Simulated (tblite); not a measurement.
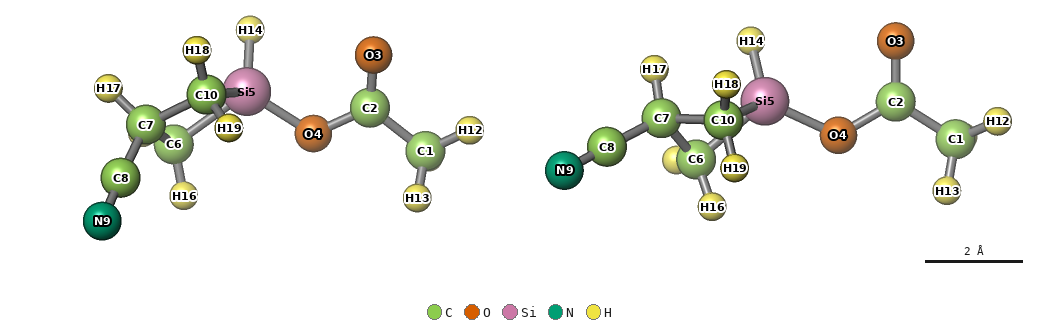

Two geometries of C$_{6}$H$_{9}$NO$_{2}$Si, drawn at one scale. One is the start of a relaxation, the other its converged end. A ball-and-stick model, seen at a tilt.

These are results of tblite 0.8.0, GFN2-xTB geometry optimisation, gas phase, not measurements. 

Which of the two is the end point?

Answer. The left one is the relaxed one. The largest move after the best rigid fit is that of the N atom, 1.60 Å. Largest moves by element: N 1.60 Å, C 0.95 Å, H 0.90 Å, O 0.66 Å, Si 0.33 Å. Some distances before and after: C–C 2.072 → 2.374 Å, C–Si 1.837 → 1.906 Å, C–O 1.269 → 1.200 Å, O–Si 1.714 → 1.657 Å. Bond angles that change, for instance: C–C–C 86.3° → 100.0°, C–Si–C 67.5° → 77.1°, C–Si–H 110.1° → 118.2°. Among other motions, torsion angles change about C–C by about 35°, C–C by about 30°, C–C by about 30°. Over 110 geometry steps the energy falls by 1.467 eV.

Run time: the GFN2-xTB geometry optimisation behind this (19 atoms in its input) took 1.7 s on one thread of Arm Neoverse N1, with a peak memory of 0.18 GiB. The host was shared, so the time is rough.
